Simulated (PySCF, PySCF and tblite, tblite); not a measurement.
# C5H11ClSi: a path driven as ring inversion, and NMR exchange

Aim: the barrier and rate of ring inversion in C5H11ClSi (`Cl[C@@H]1CCCC[SiH2]1`), and what it does to NMR lines.

Computed with tblite 0.8.0 (tight binding) and PySCF 2.14.0 (DFT, with response routines of our own); each step states its level. Atoms count from 0 throughout.

## 1. The starting structure

18 atoms, charge 0, multiplicity 1; geometry from: force field or distance geometry start.

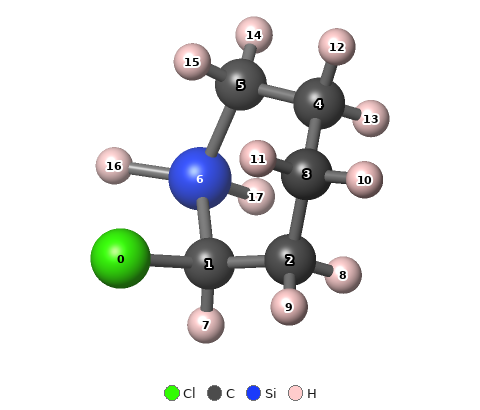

The starting geometry (chlorine green, carbon dark grey, silicon blue, hydrogen pink), atoms numbered.

## 2. GFN2-xTB relaxation, start minimum

Job settings and geometry (Å):

```
{"job": {"xc": "GFN2-xTB", "basis": "xTB", "kind": "relax"}, "charge": 0, "multiplicity": 1}
Cl     1.949300     0.520000    -1.845900
C      1.595300     0.257200    -0.114000
C      1.022300    -1.157000     0.116400
C     -0.403500    -1.360800    -0.462500
C     -1.467800    -0.465600     0.195800
C     -1.250300     1.031100    -0.076100
Si     0.458500     1.634000     0.465500
H      2.568800     0.336200     0.415100
H      0.991800    -1.370300     1.191600
H      1.681600    -1.902100    -0.322300
H     -0.690300    -2.414400    -0.277100
H     -0.408800    -1.232500    -1.539600
H     -2.456800    -0.743900    -0.193500
H     -1.491000    -0.654900     1.266600
H     -2.019900     1.622300     0.444500
H     -1.359800     1.229600    -1.133800
H      0.786300     2.968600    -0.096100
H      0.485600     1.708900     1.953800
```

On the command line:

```bash
> OMP_NUM_THREADS=1 python ens_run.py task.json out
```

One launch serves the whole session.

Log:

```text
step      E/eV     max force
  0    -614.87165    1.193
  1    -614.91650    0.376
  2    -614.92830    0.267
  3    -614.94045    0.288
  4    -614.94884    0.321
  5    -614.95717    0.232
  6    -614.96199    0.214
  7    -614.96512    0.155
  8    -614.96727    0.142
  9    -614.96921    0.097
 10    -614.97088    0.117
 11    -614.97234    0.100
 12    -614.97380    0.150
 13    -614.97545    0.150
 14    -614.97714    0.094
 15    -614.97846    0.078
 16    -614.97929    0.063
 17    -614.97990    0.086
 18    -614.98046    0.073
 19    -614.98098    0.050
 20    -614.98141    0.042
 21    -614.98176    0.045
 22    -614.98203    0.042
 23    -614.98223    0.029
 24    -614.98236    0.030
 25    -614.98247    0.027
 26    -614.98258    0.027
 27    -614.98270    0.020
 28    -614.98277    0.017
 29    -614.98281    0.013
 30    -614.98284    0.016
 31    -614.98287    0.014
 32    -614.98289    0.011
 33    -614.98290    0.010
 34    -614.98291    0.007
 35    -614.98292    0.007
 36    -614.98293    0.005
 37    -614.98293    0.005
 38    -614.98294    0.005
 39    -614.98294    0.005
 40    -614.98294    0.004
 41    -614.98294    0.004
 42    -614.98295    0.002
```

It took 0.34 s on 1 thread of Arm Neoverse V1, shared host.

The energy fell by 0.111 eV, and the atoms moved 0.07 Å (root mean square).

## 3. Relaxed scan, ring torsion 5 driven

Job settings and geometry (Å):

```
{"job": {"xc": "GFN2-xTB", "basis": "xTB", "coordinate": [["t", [5, 6, 1, 2], 1.0]], "kind": "drive"}, "charge": 0, "multiplicity": 1}
Cl     1.874340     0.483021    -1.850912
C      1.595622     0.233449    -0.092468
C      1.006016    -1.147522     0.139513
C     -0.388128    -1.322561    -0.460522
C     -1.455529    -0.460087     0.209181
C     -1.274710     1.028711    -0.089358
Si     0.426154     1.627823     0.497173
H      2.587755     0.289503     0.357534
H      0.960510    -1.307931     1.220699
H      1.670666    -1.907198    -0.282217
H     -0.672240    -2.373596    -0.366279
H     -0.348285    -1.085066    -1.525638
H     -2.438656    -0.782593    -0.145097
H     -1.427044    -0.624510     1.289422
H     -2.075726     1.595421     0.386030
H     -1.375906     1.186735    -1.164529
H      0.833454     2.897751    -0.098822
H      0.492948     1.674968     1.964633
```

Log:

```text
point  coordinate     E/eV
  0    -28.400     -614.95319
  1    -14.600     -614.88856
  2     -0.500     -614.82361
  3     13.800     -614.78516
  4     27.900     -614.77697
  5     41.900     -614.78426
```

It took 1.7 s on 1 thread of Arm Neoverse V1, shared host.

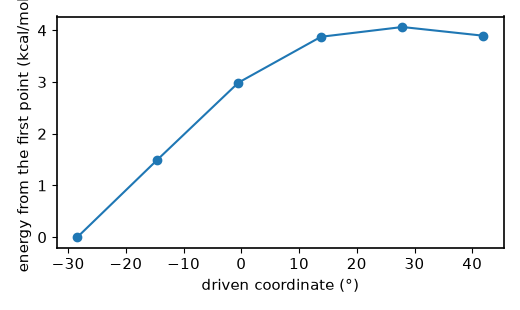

Energy along the scan.

## 4. Relaxed scan, ring torsion 2 driven

Job settings and geometry (Å):

```
{"job": {"xc": "GFN2-xTB", "basis": "xTB", "coordinate": [["t", [2, 3, 4, 5], 1.0]], "kind": "drive"}, "charge": 0, "multiplicity": 1}
Cl     3.186639     0.449722     0.057303
C      1.453331     0.131425     0.401137
C      1.017755    -1.159284    -0.288393
C     -0.480570    -1.192231    -0.623240
C     -1.355678    -0.507799     0.426363
C     -1.355219     1.012685     0.241786
Si     0.408985     1.652448    -0.097483
H      1.415962     0.002060     1.484685
H      1.269917    -2.010957     0.348796
H      1.579769    -1.274390    -1.217050
H     -0.780917    -2.236141    -0.735050
H     -0.651941    -0.698911    -1.582671
H     -2.379508    -0.881562     0.345788
H     -0.993713    -0.764407     1.423433
H     -1.787977     1.486989     1.122611
H     -2.009137     1.268940    -0.592367
H      0.638980     1.956884    -1.511443
H      0.780772     2.787338     0.748085
```

Log:

```text
point  coordinate     E/eV
  0     67.800     -614.75967
  1     53.000     -614.79850
  2     39.600     -614.81686
  3     26.200     -614.80869
  4     12.600     -614.78393
  5     -1.300     -614.77077
  6    -15.200     -614.77910
  7    -28.800     -614.79765
  8    -42.000     -614.79835
  9    -55.600     -614.77472
 10    -69.900     -614.88447
```

Wall time 4.4 s (1 thread of Arm Neoverse V1, shared host).

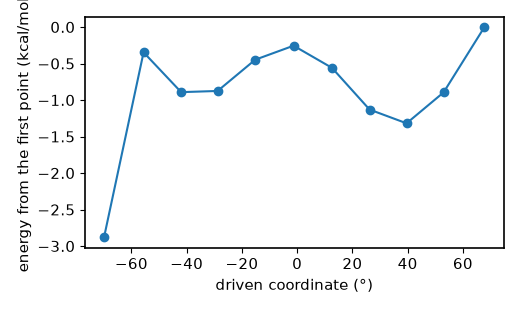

Energy along the scan.

## 5. Nudged elastic band, leg 1

Job settings and geometry (Å):

```
{"job": {"xc": "GFN2-xTB", "basis": "xTB", "kind": "neb"}, "charge": 0, "multiplicity": 1}
Cl     1.874340     0.483021    -1.850912
C      1.595622     0.233449    -0.092468
C      1.006016    -1.147522     0.139513
C     -0.388128    -1.322561    -0.460522
C     -1.455529    -0.460087     0.209181
C     -1.274710     1.028711    -0.089358
Si     0.426154     1.627823     0.497173
H      2.587755     0.289503     0.357534
H      0.960510    -1.307931     1.220699
H      1.670666    -1.907198    -0.282217
H     -0.672240    -2.373596    -0.366279
H     -0.348285    -1.085066    -1.525638
H     -2.438656    -0.782593    -0.145097
H     -1.427044    -0.624510     1.289422
H     -2.075726     1.595421     0.386030
H     -1.375906     1.186735    -1.164529
H      0.833454     2.897751    -0.098822
H      0.492948     1.674968     1.964633
```

Log:

```text
image   E - E0 / eV
  0       0.0000
  1       0.0378
  2       0.1199
  3       0.1877
  4       0.2069
  5       0.1966
  6       0.1775
```

Wall time 1.4 s (1 thread of Arm Neoverse V1, shared host); peak memory 0.2 GiB.

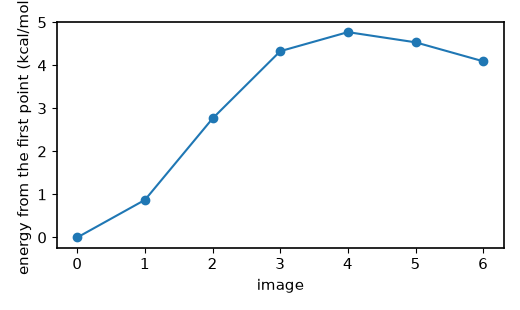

Energy along the band.

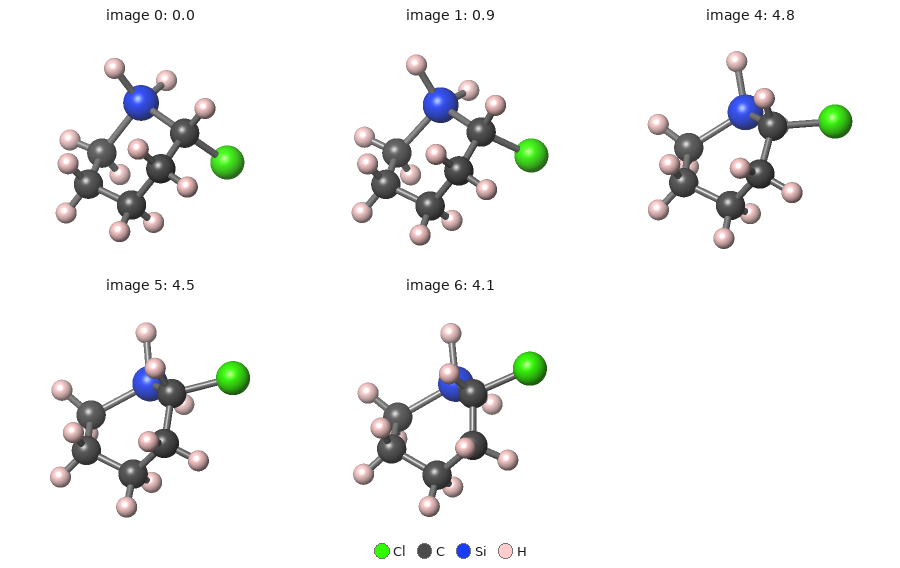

Images along the band, with energies in kcal/mol.

## 6. Saddle search, leg 1

Job settings and geometry (Å):

```
{"job": {"xc": "GFN2-xTB", "basis": "xTB", "kind": "saddle"}, "charge": 0, "multiplicity": 1}
Cl     3.012251     0.488169    -0.749675
C      1.566482     0.155767     0.272371
C      0.984807    -1.220378    -0.061377
C     -0.424651    -1.180115    -0.650161
C     -1.426340    -0.528882     0.303898
C     -1.383726     0.999398     0.239202
Si     0.392283     1.657158     0.039458
H      1.966474     0.144420     1.286844
H      0.958492    -1.823901     0.850310
H      1.645917    -1.733035    -0.763534
H     -0.733085    -2.207861    -0.857982
H     -0.413736    -0.636306    -1.597584
H     -2.435584    -0.872855     0.065362
H     -1.203839    -0.857488     1.321589
H     -1.854910     1.413994     1.130306
H     -1.985115     1.337388    -0.606143
H      0.601241     2.223684    -1.294972
H      0.733040     2.640844     1.072087
```

Log:

```text
step      E/eV     max force
  0    -614.77605   0.0322
  1    -614.77714   0.0037
lowest wavenumbers (cm-1): -50.3 92.3 188.1 250.4 276.0 370.5
```

It took 2.7 s on 1 thread of Arm Neoverse V1, shared host; peak memory 0.2 GiB.

Point group C1; 1 imaginary mode, 50i cm⁻¹, carried by Cl0, Si6, C2, C4. Steps downhill from it reached both ends.

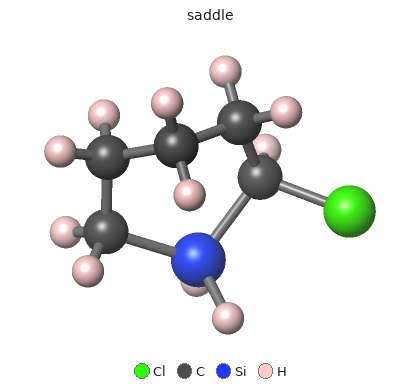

The saddle point.

## 7. Nudged elastic band, leg 2

Job settings and geometry (Å):

```
{"job": {"xc": "GFN2-xTB", "basis": "xTB", "kind": "neb"}, "charge": 0, "multiplicity": 1}
Cl     3.186639     0.449722     0.057303
C      1.453331     0.131425     0.401137
C      1.017755    -1.159284    -0.288393
C     -0.480570    -1.192231    -0.623240
C     -1.355678    -0.507799     0.426363
C     -1.355219     1.012685     0.241786
Si     0.408985     1.652448    -0.097483
H      1.415962     0.002060     1.484685
H      1.269917    -2.010957     0.348796
H      1.579769    -1.274390    -1.217050
H     -0.780917    -2.236141    -0.735050
H     -0.651941    -0.698911    -1.582671
H     -2.379508    -0.881562     0.345788
H     -0.993713    -0.764407     1.423433
H     -1.787977     1.486989     1.122611
H     -2.009137     1.268940    -0.592367
H      0.638980     1.956884    -1.511443
H      0.780772     2.787338     0.748085
```

Log:

```text
image   E - E0 / eV
  0       0.0000
  1       0.0147
  2       0.0381
  3       0.0397
  4       0.0202
  5      -0.0034
  6      -0.0136
```

Wall time 2.1 s (1 thread of Arm Neoverse V1, shared host); peak memory 0.2 GiB.

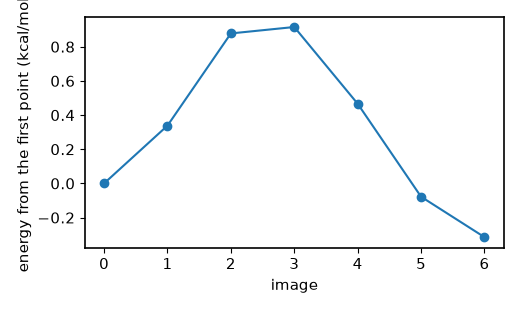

Energy along the band.

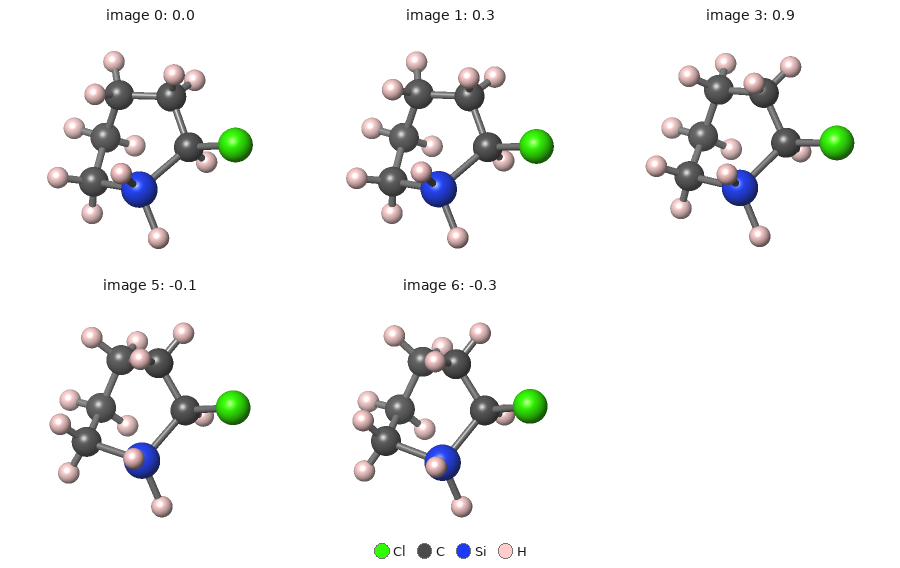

Images along the band, with energies in kcal/mol.

## 8. Saddle search, leg 2

Job settings and geometry (Å):

```
{"job": {"xc": "GFN2-xTB", "basis": "xTB", "kind": "saddle"}, "charge": 0, "multiplicity": 1}
Cl     3.182521     0.366927     0.309603
C      1.418217     0.078048     0.453353
C      1.006496    -1.038191    -0.493770
C     -0.510414    -1.333918    -0.457426
C     -1.350438    -0.445233     0.462678
C     -1.318208     1.041149     0.097121
Si     0.476306     1.676045     0.004403
H      1.273508    -0.230111     1.489508
H      1.566196    -1.946511    -0.256603
H      1.293583    -0.745059    -1.505948
H     -0.659486    -2.368417    -0.140255
H     -0.913237    -1.249331    -1.468525
H     -2.382726    -0.802582     0.409150
H     -1.020371    -0.569738     1.495220
H     -1.884866     1.594582     0.846713
H     -1.838583     1.192579    -0.848947
H      0.865991     2.045636    -1.358517
H      0.795512     2.734124     0.962241
```

Log:

```text
step      E/eV     max force
  0    -614.76574   0.0450
  1    -614.77682   0.0453
  2    -614.77917   0.0591
  3    -614.77940   0.0137
  4    -614.77881   0.0299
  5    -614.77935   0.0067
  6    -614.77936   0.0010
lowest wavenumbers (cm-1): -85.7 102.1 180.3 247.6 267.0 299.4
```

Run time: 3.4 s. Hardware: 1 thread of Arm Neoverse V1, shared host; peak memory 0.2 GiB.

Point group C1; 1 imaginary mode, 86i cm⁻¹, carried by C3, C2, C5, H10. Steps downhill from it reached both ends.

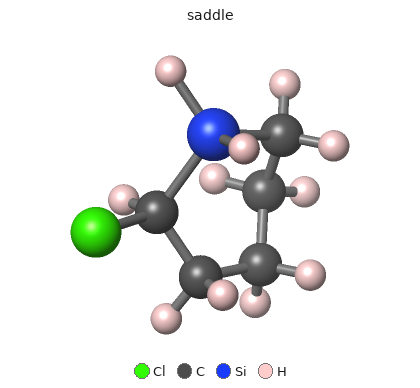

The saddle point.

## 9. Nudged elastic band, leg 3

Job settings and geometry (Å):

```
{"job": {"xc": "GFN2-xTB", "basis": "xTB", "kind": "neb"}, "charge": 0, "multiplicity": 1}
Cl     3.201690     0.321185    -0.047208
C      1.473048     0.039866     0.349241
C      0.884482    -0.959455    -0.633639
C     -0.513342    -1.432483    -0.209902
C     -1.393729    -0.366829     0.454380
C     -1.237302     1.021317    -0.167759
Si     0.502551     1.687984     0.228104
H      1.484678    -0.386352     1.353571
H      1.537099    -1.831633    -0.724924
H      0.835853    -0.490733    -1.619274
H     -0.413517    -2.269005     0.485630
H     -1.018915    -1.813260    -1.100175
H     -2.434868    -0.692960     0.385090
H     -1.149929    -0.303580     1.517449
H     -2.010501     1.680863     0.225157
H     -1.405443     0.956089    -1.243280
H      1.043208     2.502392    -0.858870
H      0.558806     2.380974     1.517371
```

Log:

```text
image   E - E0 / eV
  0       0.0000
  1       0.0361
  2       0.0474
  3       0.0201
  4       0.0649
  5      -0.0414
  6      -0.1620
```

It took 1.3 s on 1 thread of Arm Neoverse V1, shared host; peak memory 0.2 GiB.

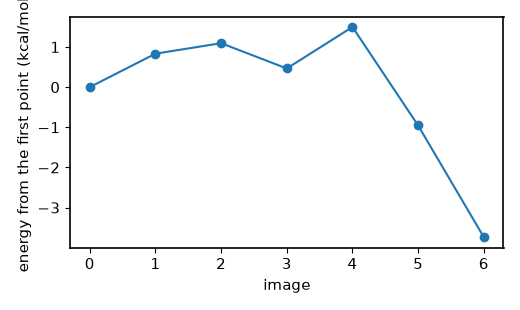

Energy along the band.

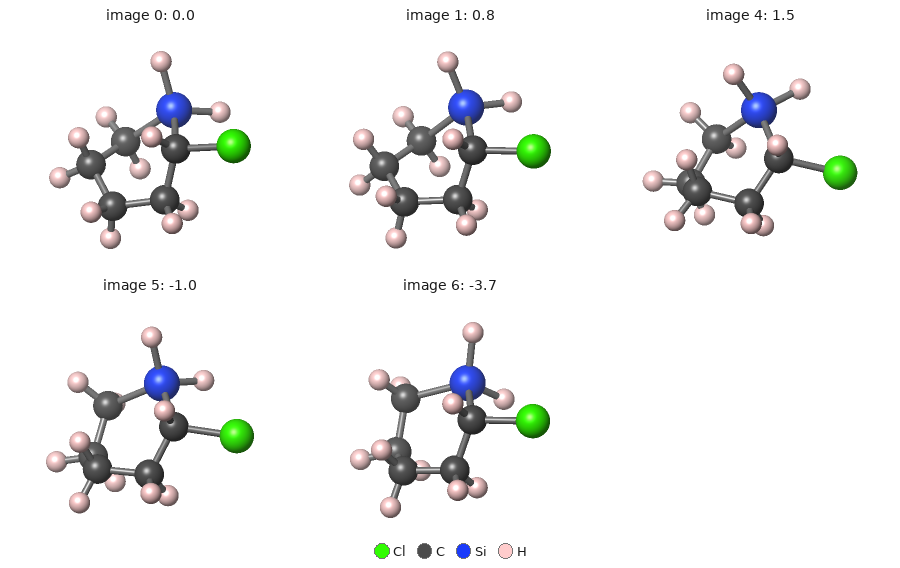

Images along the band, with energies in kcal/mol.

## 10. Saddle search, leg 3

Job settings and geometry (Å):

```
{"job": {"xc": "GFN2-xTB", "basis": "xTB", "kind": "saddle"}, "charge": 0, "multiplicity": 1}
Cl     2.739611     0.509368    -1.393549
C      1.652838     0.017004    -0.050983
C      0.810502    -1.171416    -0.491649
C     -0.462277    -1.282122     0.350566
C     -1.548947    -0.349063    -0.180156
C     -1.215842     1.144400    -0.016690
Si     0.579142     1.506907     0.512250
H      2.331097    -0.290221     0.748463
H      1.397094    -2.090290    -0.419363
H      0.531010    -1.045553    -1.540113
H     -0.233986    -1.040952     1.391805
H     -0.829236    -2.310309     0.322975
H     -1.696376    -0.578735    -1.238490
H     -2.491963    -0.569395     0.324086
H     -1.884733     1.586746     0.721177
H     -1.427042     1.663047    -0.952146
H      1.083317     2.749623    -0.068691
H      0.665792     1.550960     1.980509
```

Log:

```text
step      E/eV     max force
  0    -614.75417   0.0461
  1    -614.76455   0.0624
  2    -614.76772   0.0904
  3    -614.76978   0.0695
  4    -614.76995   0.0789
  5    -614.77032   0.0157
  6    -614.77040   0.0024
lowest wavenumbers (cm-1): -109.8 59.0 193.8 232.3 299.1 340.8
```

Wall time 3.5 s (1 thread of Arm Neoverse V1, shared host); peak memory 0.2 GiB.

Point group C1; 1 imaginary mode, 110i cm⁻¹, carried by C5, H15, H14. It was not shown to link both ends.

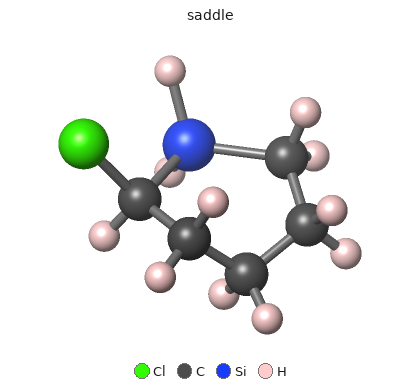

The saddle point.

## 11. Saddle search, leg 3

Job settings and geometry (Å):

```
{"job": {"xc": "GFN2-xTB", "basis": "xTB", "kind": "saddle"}, "charge": 0, "multiplicity": 1}
Cl     3.111977     0.449748    -0.668732
C      1.580411     0.037534     0.175569
C      0.817843    -0.988304    -0.647502
C     -0.460692    -1.432877     0.063071
C     -1.533358    -0.342384     0.275034
C     -1.156942     1.052456    -0.231351
Si     0.528682     1.619387     0.439375
H      1.896977    -0.412068     1.118340
H      1.446011    -1.869144    -0.807215
H      0.583073    -0.572276    -1.627900
H     -0.175258    -1.847965     1.031743
H     -0.891181    -2.250641    -0.518077
H     -2.458489    -0.651715    -0.217530
H     -1.752643    -0.269557     1.342225
H     -1.945226     1.747855     0.056684
H     -1.138784     1.053064    -1.322804
H      1.067942     2.737970    -0.332055
H      0.479657     1.938916     1.871124
```

Log:

```text
step      E/eV     max force
  0    -614.77077   0.0300
  1    -614.77156   0.0153
  2    -614.77158   0.0014
lowest wavenumbers (cm-1): -73.1 120.9 199.3 214.9 265.2 343.3
```

Run time: 2.7 s. Hardware: 1 thread of Arm Neoverse V1, shared host; peak memory 0.2 GiB.

Point group C1; 1 imaginary mode, 73i cm⁻¹, carried by C4, C3, Si6, H12. It was not shown to link both ends.

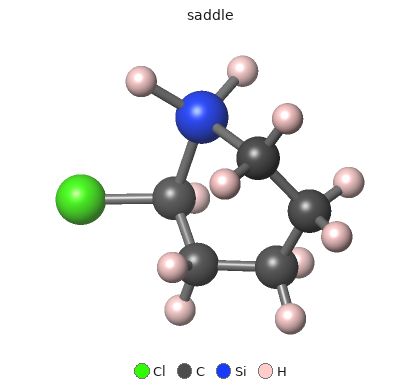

The saddle point.

(Continued in part 2 of 4.)
